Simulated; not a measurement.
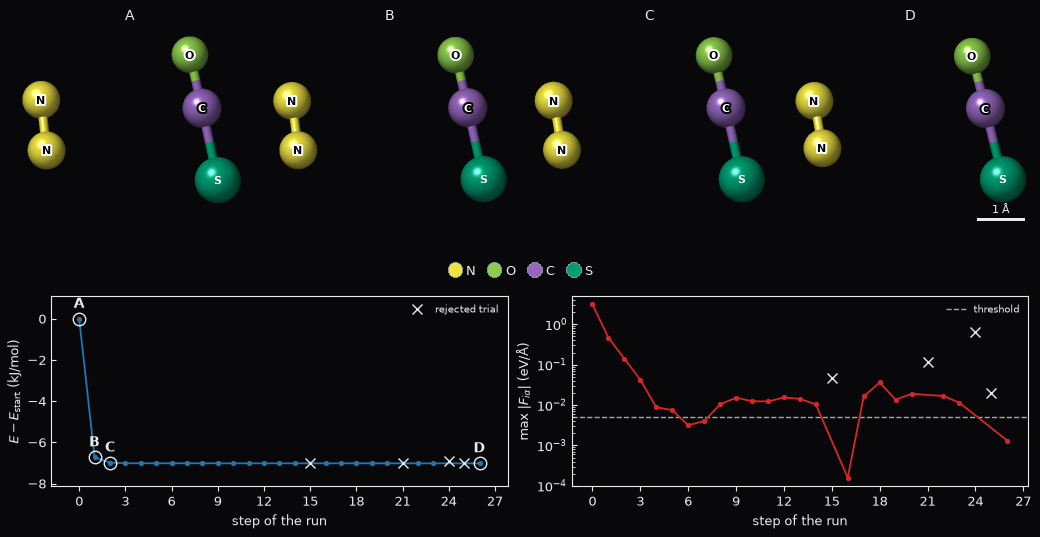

Frames of a relaxation of CN2SO, marked on the history of the run. A ball-and-stick model, seen face on.

The calculation used an electronic-structure code, RKS PBE0-D4/def2-TZVP.

Input
```yaml
crystal:
  periodic: [false, false, false]
  atoms:
    - {symbol: N, position_ang: [-0.544769, -0.205125, -2.012264]}
    - {symbol: N, position_ang: [0.505955, 0.152371, -2.083879]}
    - {symbol: O, position_ang: [1.147545, 0.626892, 1.143660]}
    - {symbol: C, position_ang: [0.129390, 0.080239, 1.345993]}
    - {symbol: S, position_ang: [-1.238121, -0.654277, 1.606490]}
basis:
  gaussian: {orbitals: def2-TZVP}
hamiltonian: {xc: pbe0, dispersion: d4}
relax: {f_tol: 0.005, max_steps: 200}
```

Command:
```bash
dft run in.yaml --threads 4 --pin off --events-out ev --progress --plain --max-ram 9574MiB
```

Q: What happens along the run?

A: The atom that moves furthest after the best rigid fit is N2 (0.16 Å). Largest moves by element: N 0.16 Å, S 0.11 Å, C 0.07 Å, O 0.07 Å. Near-neighbour distances that change, for instance: N1–N2 1.112 → 1.090 Å, O3–C4 1.173 → 1.153 Å, C4–S5 1.574 → 1.557 Å. After 22 accepted moves (26 points after the start) the energy has fallen by 7.01 kJ/mol. The largest force component goes from 3.1 to 0.0013 eV/Å. The line search rejected the trial steps at points 15, 21, 24, 25 of the run, counted from 0. The forces were under the threshold at step 6 (counted from 0), but the run went on from there. The run took 42 s on 4 threads of Arm Neoverse V1, with other jobs on the host. From step 0 to 1: N2 moves most (0.19 Å), energy −6.72 kJ/mol. From step 1 to 2: N1 moves most (0.08 Å), energy −0.25 kJ/mol. From step 2 to 26: N1 moves most (0.07 Å), energy −0.04 kJ/mol.

```
step  E − E(0), kJ/mol  largest force component, eV/Å      note
   0              0.00                         3.1149          
   1             -6.72                         0.4687          
   2             -6.98                         0.1410          
   3             -7.01                         0.0427          
   4             -7.01                         0.0088          
   5             -7.01                         0.0075          
   6             -7.01                         0.0032          
   7             -7.01                         0.0040          
   8             -7.01                         0.0104          
   9             -7.01                         0.0153          
  10             -7.01                         0.0125          
  11             -7.01                         0.0123          
  12             -7.01                         0.0155          
  13             -7.01                         0.0142          
  14             -7.01                         0.0104          
  15             -7.01                         0.0462  rejected
  16             -7.01                         0.0002          
  17             -7.01                         0.0163          
  18             -7.01                         0.0364          
  19             -7.01                         0.0136          
  20             -7.01                         0.0190          
  21             -7.01                         0.1136  rejected
  22             -7.01                         0.0168          
  23             -7.01                         0.0114          
  24             -6.88                         0.6478  rejected
  25             -7.01                         0.0204  rejected
  26             -7.01                         0.0013
```

Limits of the set-up: the start holds two separate molecules, 3.3 Å apart at their closest, whose relative position is a soft coordinate.
